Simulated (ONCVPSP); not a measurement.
# An ONCV potential for Sb, from input to tests

Do these settings give a usable potential? It is generated, then checked for transferability, scattering, ghosts and hardness.

Method: ONCVPSP 4.0.1.1 (patched build), PBE, scalar-relativistic.

## 1. Settings

Typed settings, in words:

* element: antimony (Sb, Z = 51)
* type: optimised norm-conserving Vanderbilt (ONCV)
* frozen core: [Ar] 3d10
* valence charge: 23
* reference configuration: 4s2 4p6 4d10 5s2 5p3
* partial waves: 4s+5s: rc 1.10 bohr, ncon 4, nbas 7, qcut 8.2 1/bohr, 2 projectors; 4p+5p: rc 1.30 bohr, ncon 3, nbas 8, qcut 8.2 1/bohr, 2 projectors; 4d: rc 1.10 bohr, ncon 3, nbas 8, qcut 7.4 1/bohr, 2 projectors, debl 1.6 Ha
* local potential: polynomial inside 0.90 bohr (lpopt 4, dvloc0 3 Ha)
* core correction: Teter function fitted to the true core (icmod 2), fcfact 0.4

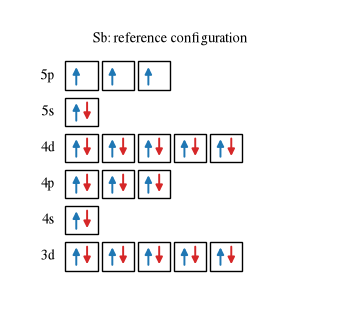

The outer shells as boxes. The arrows follow Hund's rule for the drawing; the calculation itself is spin-unpolarised.

## 2. The generation run

Contents of Sb.dat:

```
# ATOM AND REFERENCE CONFIGURATION
# atsym  z   nc   nv     iexc    psfile
  Sb 51.00    6    5        4      upf
#
#   n    l    f
    1    0    2.00
    2    0    2.00
    2    1    6.00
    3    0    2.00
    3    1    6.00
    3    2   10.00
    4    0    2.00
    4    1    6.00
    4    2   10.00
    5    0    2.00
    5    1    3.00
#
# PSEUDOPOTENTIAL AND OPTIMIZATION
# lmax
    2
#
#   l,   rc,      ep,       ncon, nbas, qcut
    0    1.10    0.00    4    7    8.20
    1    1.30    0.00    3    8    8.20
    2    1.10    0.00    3    8    7.40
#
# LOCAL POTENTIAL
# lloc, lpopt,  rc(5),   dvloc0
    4    4    0.90    3.00
#
# VANDERBILT-KLEINMAN-BYLANDER PROJECTORs
# l, nproj, debl
    0    2    2.50
    1    2    3.90
    2    2    1.60
#
# MODEL CORE CHARGE
# icmod, fcfact, rcfact
    2    0.40    0.85
#
# LOG DERIVATIVE ANALYSIS
# epsh1, epsh2, depsh
   -7.00    5.00    0.04
#
# OUTPUT GRID
# rlmax, drl
    6.00    0.01
#
# TEST CONFIGURATIONS
# ncnf
    4
# nvcnf
#   n    l    f
    5
    4    0    2.00
    4    1    6.00
    4    2   10.00
    5    0    2.00
    5    1    2.00
#
    5
    4    0    2.00
    4    1    6.00
    4    2   10.00
    5    0    2.00
    5    1    1.00
#
    5
    4    0    2.00
    4    1    6.00
    4    2   10.00
    5    0    2.00
    5    1    0.00
#
    5
    4    0    2.00
    4    1    6.00
    4    2   10.00
    5    0    0.00
    5    1    5.00
#
```

Run with:

```sh
$ oncvpsp.x < Sb.dat > Sb.out
```

What the program wrote to Sb.out (without the consistency checks and plot data):

```text
ONCVPSP  (Optimized Norm-Conservinng Vanderbilt PSeudopotential)
scalar-relativistic version 4.0.1.1, modified

#   n    l    f        energy (Ha)
    1    0    2.00    -1.1137177E+03
    2    0    2.00    -1.6947481E+02
    2    1    6.00    -1.5214197E+02
    3    0    2.00    -3.3226150E+01
    3    1    6.00    -2.7576610E+01
    3    2   10.00    -1.8957814E+01
    4    0    2.00    -5.4695594E+00
    4    1    6.00    -3.7406078E+00
    4    2   10.00    -1.2313839E+00
    5    0    2.00    -4.7152657E-01
    5    1    3.00    -1.7742736E-01

Reference configufation results
  iterations    25
  all-electron total energy (Ha)   -6.48145081D+03

Begin loop to  construct optimized pseudo wave functions
and semi-local pseudopoentials for all angular momenta

Calculating optimized projector #   1

 for l=   0

    Fraction of norm inside rc  0.876504
    Optimizing pswf for qcut=   8.22 a_B^-1,  ecut=  33.75 Ha
    Residual kinetic energy error=  3.49D-03 Ha

    Energy error per electron        Cutoff
         Ha          eV             Ha
         0.01000     0.27211       29.54
         0.00100     0.02721       77.71
         0.00010     0.00272      104.99
         0.00001     0.00027      151.26

Calculating optimized projector #   2

 for l=   0

    Fraction of norm inside rc  0.052345
    Optimizing pswf for qcut=   8.22 a_B^-1,  ecut=  33.75 Ha
    Residual kinetic energy error=  1.62D-03 Ha

    Energy error per electron        Cutoff
         Ha          eV             Ha
         0.01000     0.27211       26.24
         0.00100     0.02721       35.91
         0.00010     0.00272       94.79
         0.00001     0.00027      124.10

Calculating optimized projector #   1

 for l=   1

    Fraction of norm inside rc  0.920361
    Optimizing pswf for qcut=   8.20 a_B^-1,  ecut=  33.65 Ha
    Residual kinetic energy error=  4.51D-06 Ha

    Energy error per electron        Cutoff
         Ha          eV             Ha
         0.01000     0.27211       20.50
         0.00100     0.02721       25.18
         0.00010     0.00272       29.16
         0.00001     0.00027       32.48

Calculating optimized projector #   2

 for l=   1

    Fraction of norm inside rc  0.037788
    Optimizing pswf for qcut=   8.20 a_B^-1,  ecut=  33.65 Ha
    Residual kinetic energy error=  6.20D-06 Ha

    Energy error per electron        Cutoff
         Ha          eV             Ha
         0.01000     0.27211       15.83
         0.00100     0.02721       21.28
         0.00010     0.00272       25.33
         0.00001     0.00027       30.47

   Wellstate for l =  2  n =  5
     eigenvalue =   0.3686
     asymptotic potential =   0.8686
     half-point radius =  4.4963

Calculating optimized projector #   1

 for l=   2

    Fraction of norm inside rc  0.628028
    Optimizing pswf for qcut=   7.42 a_B^-1,  ecut=  27.51 Ha
    Residual kinetic energy error=  3.37D-02 Ha

    Energy error per electron        Cutoff
         Ha          eV             Ha
         0.01000     0.27211       47.69
         0.00100     0.02721      202.58
         0.00010     0.00272      346.94

Calculating optimized projector #   2

 for l=   2

    Fraction of norm inside rc  0.044224
    Optimizing pswf for qcut=   7.42 a_B^-1,  ecut=  27.51 Ha
    Residual kinetic energy error=  4.96D-03 Ha

    Energy error per electron        Cutoff
         Ha          eV             Ha
         0.01000     0.27211       24.83
         0.00100     0.02721       35.04
         0.00010     0.00272      189.27
         0.00001     0.00027      356.13

Construct Vanderbilt / Kleinmman-Bylander projectors

B matrix Hermiticity error, ll=   0
   1   2    1.0729E-03

  Orthonormal projector coefficients  1.7444E+01  3.5630E+00

B matrix Hermiticity error, ll=   1
   1   2    5.0293E-04

  Orthonormal projector coefficients  5.7131E+00  1.4609E+00

B matrix Hermiticity error, ll=   2
   1   2    1.9838E-04

  Orthonormal projector coefficients -5.3374E+01 -8.7704E+00

Model core correction analysis
  based on d2Exc/dn_idn_j

d2excae - all-electron derivatives

   -3.595605D-02   -3.283430D-02   -2.505915D-02   -2.733268D-03
   -1.465210D-03
   -3.283440D-02   -3.107527D-02   -2.515793D-02   -3.153296D-03
   -1.514802D-03
   -2.505932D-02   -2.515802D-02   -2.369498D-02   -6.398737D-03
   -2.920914D-03
   -2.733210D-03   -3.153160D-03   -6.398397D-03   -2.515822D-02
   -2.009702D-02
   -1.465216D-03   -1.514775D-03   -2.920766D-03   -2.009632D-02
   -2.193077D-02

d2excps - pseudofunction derivatives with no core correction

   -4.128970D-02   -3.698925D-02   -2.649445D-02   -3.545746D-03
   -1.825779D-03
   -3.698969D-02   -3.450381D-02   -2.661419D-02   -3.839432D-03
   -1.843554D-03
   -2.649468D-02   -2.661427D-02   -2.551334D-02   -6.474093D-03
   -2.984483D-03
   -3.545616D-03   -3.839336D-03   -6.473756D-03   -2.526072D-02
   -2.014633D-02
   -1.825835D-03   -1.843546D-03   -2.984336D-03   -2.014563D-02
   -2.195614D-02

rms 2nd derivative error    1.888643E-03

amplitude prefactor, scale prefactor
   14.3868    1.1266

d2excps - pseudofunction derivatives with core correction

   -3.327688D-02   -3.133725D-02   -2.527347D-02   -2.487791D-03
   -1.350039D-03
   -3.133733D-02   -3.013016D-02   -2.556069D-02   -3.102054D-03
   -1.479488D-03
   -2.527356D-02   -2.556071D-02   -2.541968D-02   -6.277063D-03
   -2.880030D-03
   -2.487721D-03   -3.101918D-03   -6.276724D-03   -2.512855D-02
   -2.008768D-02
   -1.350037D-03   -1.479459D-03   -2.879883D-03   -2.008698D-02
   -2.192737D-02

rms 2nd derivative error    8.033233E-04

Pseudoatom total energy -240.083663

Diagnostic tests using Vanderbilt-Kleinman-Bylander pseudopotentials
  1 or more projectors used as specified by nproj input data

   l    rcore       rmatch      e in        delta e   norm test  slope test

   0   1.1012207   1.1346561  -5.4695594  -0.0000103   1.0002888   1.0002989
   0   1.1012207   1.1346561  -0.4715266   0.0000291   1.0001262   1.0001073

   1   1.3020205   1.3415526  -3.7406078   0.0000168   1.0002642   1.0002752
   1   1.3020205   1.3415526  -0.1774274   0.0000168   1.0001193   1.0000775

   2   1.1012207   1.1346561  -1.2313839  -0.0006047   1.0001500   0.9996623
   2   1.1012207   1.1346561   0.3686161  -0.0006834   1.0004939   1.0004939

 Testing for bound ghosts
   n   l    E NL Schr. Eq   E Basis Diag.   E Cutoff

   1   0       -5.469570       -5.469551    156.33
   2   0       -0.471497       -0.305576    156.33

   2   1       -3.740591       -3.740605    179.53
   3   1       -0.177411       -0.027377    179.53

   3   2       -1.231989       -1.228512    284.00

 Testing for highly-localized positive-energy ghosts
       l    <radius>/rc     E Basis Diag.   E Cutoff

       0        0.982974       18.975229    156.33  WARNING - GHOST(+)

       2        0.807730      152.079582    284.00  WARNING - GHOST(+)

Test configuration 0

   n   l     f        eae           eps        diff
   1   0  2.0000-1113.71769235
   2   0  2.0000 -169.47480926
   2   1  6.0000 -152.14197159
   3   0  2.0000  -33.22614957
   3   1  6.0000  -27.57660970
   3   2 10.0000  -18.95781436
   4   0  2.0000   -5.46955942   -5.46956977   -1.03D-05
   4   1  6.0000   -3.74060781   -3.74059105    1.68D-05
   4   2 10.0000   -1.23138386   -1.23198856   -6.05D-04
   5   0  2.0000   -0.47152657   -0.47149748    2.91D-05
   5   1  3.0000   -0.17742736   -0.17741051    1.68D-05

    Total energies and differences
      AE_ref= -6.48145081D+03  AE_tst= -6.48145081D+03  dif=  0.00D+00
      PS_ref= -2.40083663D+02  PS_tst= -2.40083663D+02  dif= -2.84D-14
      PSP excitation error=  2.84D-14

Test configuration 1

   n   l     f        eae           eps        diff
   1   0  2.0000-1114.03413789
   2   0  2.0000 -169.78975401
   2   1  6.0000 -152.45709383
   3   0  2.0000  -33.54052377
   3   1  6.0000  -27.89099726
   3   2 10.0000  -19.27218047
   4   0  2.0000   -5.78291286   -5.78311382   -2.01D-04
   4   1  6.0000   -4.05387737   -4.05400520   -1.28D-04
   4   2 10.0000   -1.54373569   -1.54432674   -5.91D-04
   5   0  2.0000   -0.75847059   -0.75844264    2.79D-05
   5   1  2.0000   -0.44074538   -0.44072413    2.12D-05

    Total energies and differences
      AE_ref= -6.48145081D+03  AE_tst= -6.48114516D+03  dif=  3.06D-01
      PS_ref= -2.40083663D+02  PS_tst= -2.39777954D+02  dif=  3.06D-01
      PSP excitation error= -5.50D-05

Test configuration 2

   n   l     f        eae           eps        diff
   1   0  2.0000-1114.40503870
   2   0  2.0000 -170.15759820
   2   1  6.0000 -152.82527887
   3   0  2.0000  -33.90719696
   3   1  6.0000  -28.25769439
   3   2 10.0000  -19.63884373
   4   0  2.0000   -6.14729266   -6.14791850   -6.26D-04
   4   1  6.0000   -4.41798677   -4.41843423   -4.47D-04
   4   2 10.0000   -1.90576267   -1.90634161   -5.79D-04
   5   0  2.0000   -1.08105357   -1.08105408   -5.10D-07
   5   1  1.0000   -0.73798249   -0.73797641    6.08D-06

    Total energies and differences
      AE_ref= -6.48145081D+03  AE_tst= -6.48055833D+03  dif=  8.92D-01
      PS_ref= -2.40083663D+02  PS_tst= -2.39190993D+02  dif=  8.93D-01
      PSP excitation error= -1.86D-04

Test configuration 3

   n   l     f        eae           eps        diff
   1   0  2.0000-1114.82081685
   2   0  2.0000 -170.56853830
   2   1  6.0000 -153.23674348
   3   0  2.0000  -34.31627465
   3   1  6.0000  -28.66680760
   3   2 10.0000  -20.04791085
   4   0  2.0000   -6.55256835   -6.55390558   -1.34D-03
   4   1  6.0000   -4.82272418   -4.82370706   -9.83D-04
   4   2 10.0000   -2.30697675   -2.30756091   -5.84D-04
   5   0  2.0000   -1.42976855   -1.42984578   -7.72D-05

    Total energies and differences
      AE_ref= -6.48145081D+03  AE_tst= -6.47966114D+03  dif=  1.79D+00
      PS_ref= -2.40083663D+02  PS_tst= -2.38293564D+02  dif=  1.79D+00
      PSP excitation error= -4.31D-04

Test configuration 4

   n   l     f        eae           eps        diff
   1   0  2.0000-1113.82404251
   2   0  2.0000 -169.57912532
   2   1  6.0000 -152.24601098
   3   0  2.0000  -33.33192349
   3   1  6.0000  -27.68232163
   3   2 10.0000  -19.06338401
   4   0  2.0000   -5.57482846   -5.57541621   -5.88D-04
   4   1  6.0000   -3.84521792   -3.84546339   -2.45D-04
   4   2 10.0000   -1.33144523   -1.33201129   -5.66D-04
   5   1  5.0000   -0.21843742   -0.21842661    1.08D-05

    Total energies and differences
      AE_ref= -6.48145081D+03  AE_tst= -6.48084697D+03  dif=  6.04D-01
      PS_ref= -2.40083663D+02  PS_tst= -2.39479756D+02  dif=  6.04D-01
      PSP excitation error= -6.43D-05
```

Wall time 6 s (1 thread of Neoverse-N1, shared host).

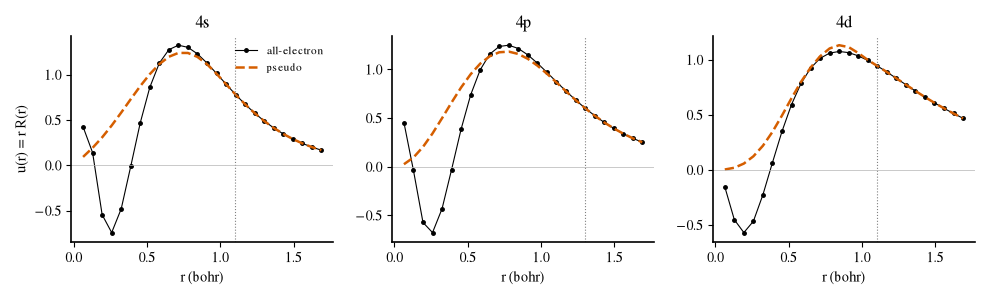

All-electron and pseudo partial waves (4s, 4p, 4d), with the matching radii dotted. The curves join 26 sampled radii, too few to resolve the innermost nodes.

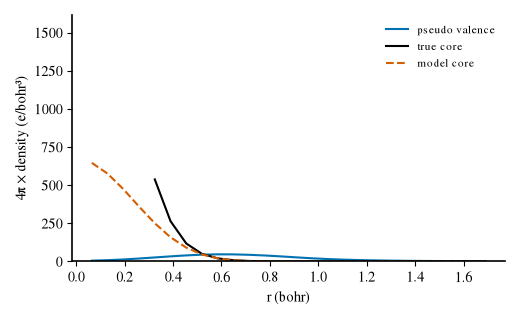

Valence density, true core and model core. The true core is left out near the nucleus, where the program caps it.

## 3. The configuration tests of the same run

Energies count from the reference configuration 4s2 4p6 4d10 5s2 5p3; the error is all-electron less pseudo.

| valence configuration | charge | ΔE all-electron (eV) | error AE − PS (meV) |
| --- | --- | --- | --- |
| 4s2 4p6 4d10 5s2 5p2 | +1 | 8.317 | -1.5 |
| 4s2 4p6 4d10 5s2 5p1 | +2 | 24.286 | -5.1 |
| 4s2 4p6 4d10 5s2 5p0 | +3 | 48.699 | -12 |
| 4s2 4p6 4d10 5s0 5p5 | 0 | 16.431 | -1.7 |

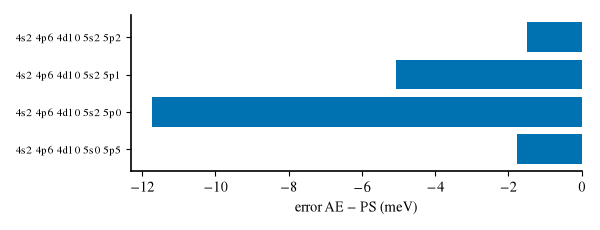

Error of the potential in each test configuration.

## 4. Logarithmic derivatives

Taken from the files of the generation run. The phase is arctan(r·R′/R) of the radial function R, unwrapped, with energies in Ha. A pole is an energy at which the radial function vanishes at the test radius. The pseudo phase is shifted by a multiple of π to meet the all-electron one at the reference energy. Levels narrower than the energy grid can be missing from the poles. The last column is the largest difference on the grid between −0.5 and +0.5 Ha.

| channel | radius (bohr) | reference (Ha) | poles AE | poles PS | window around the reference with phases within 0.05 rad (Ha) | largest difference near zero (rad) |
| --- | --- | --- | --- | --- | --- | --- |
| s | 1.11 | -0.47 | -3.50 | -3.50 | the whole range | 0.000 |
| p | 1.32 | -0.18 | -2.82 | -2.82 | the whole range | 0.000 |
| d | 1.11 | -1.23 | 2.03 | 2.01 | the whole range | 0.000 |

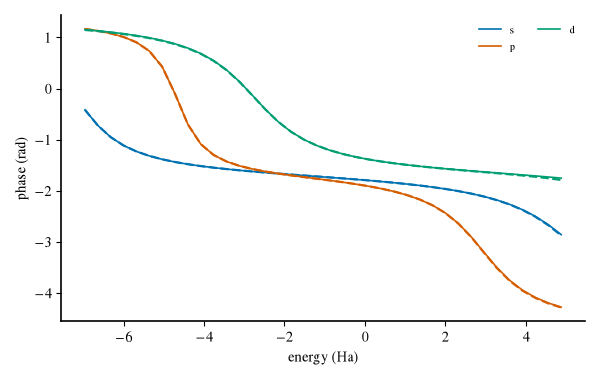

Phases by channel: all-electron solid, pseudo dashed.

## 5. Plane-wave cutoff and ghosts

From the same output: the cutoffs (Ha) at which the residual kinetic energy of the hardest occupied pseudo-wave falls to 1 and 0.1 mHa per electron are 203 Ha and 347 Ha.

The program's own ghost test: no bound ghost flagged; GHOST(+) flagged for s at 516.3 eV, d at 4138.3 eV.

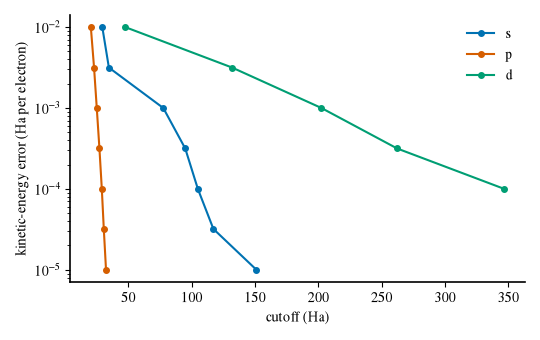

Convergence profile of the first projector's wave in each channel.

## 6. What came out

| quantity | value |
| --- | --- |
| cutoffs for 1 and 0.1 mHa per electron, occupied waves | 203 Ha and 347 Ha |
| bound ghosts | none found |
| GHOST(+) flags | s at 516 eV, d at 4138 eV |
| largest miss of a reference level | 16 meV (4d) |
| largest test error (AE − PS) | -12 meV, for 4s2 4p6 4d10 5s2 5p0 |
| largest phase difference near zero energy, channels read | 0.000 rad |
| rms error of d²Exc/dn², without and with the model core | 1.89 and 0.80 mHa |

What this shows: The worst unpolarised test, 4s2 4p6 4d10 5s2 5p0, is off by 12 meV on 48.7 eV; by total energies transferability rates as good. By its cutoff, 203 Ha for the looser tolerance, it is very hard. At the looser tolerance the 4d wave is the slowest; 4s needs 78 Ha. It is free of bound ghosts as far as tested. Near zero energy the phases of the channels with partial waves agree within 0.001 rad. The program also flags highly localised states, GHOST(+) (s, d). All of this concerns the isolated atom, not yet a solid.
